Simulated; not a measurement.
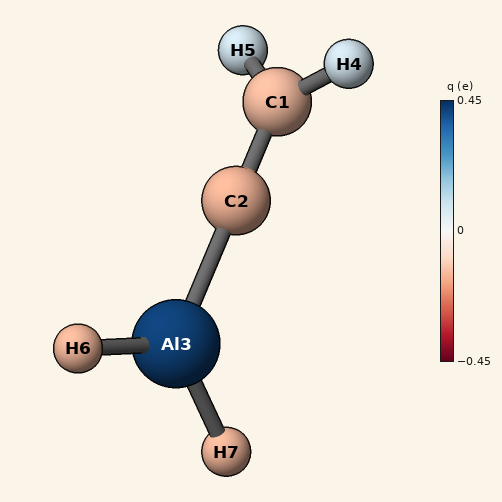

Atoms are coloured by their Mulliken charges. Charge 0, doublet. The computed structure is the end point of a PBE-D4/def2-SVP optimisation. No frequency run is at hand to confirm it as a minimum. Method: UKS PBE-D4/def2-SVP.

**Which atom carries the highest charge (most positive or least negative)?**

Al3 (0.41 e).

**And the lowest?**

C2 (−0.15 e).

List the Mulliken charges.

```csv
atom,value (e)
C1,−0.14
C2,−0.15
Al3,0.41
H4,0.08
H5,0.08
H6,−0.14
H7,−0.14
```

Mulliken values depend strongly on the basis set and can even reverse the polarity of a bond.

The run behind this (7 atoms in its input) took 14 s (wall time) on 2 threads of AMD EPYC 9R45. The host was shared with other jobs. The program was a development build.
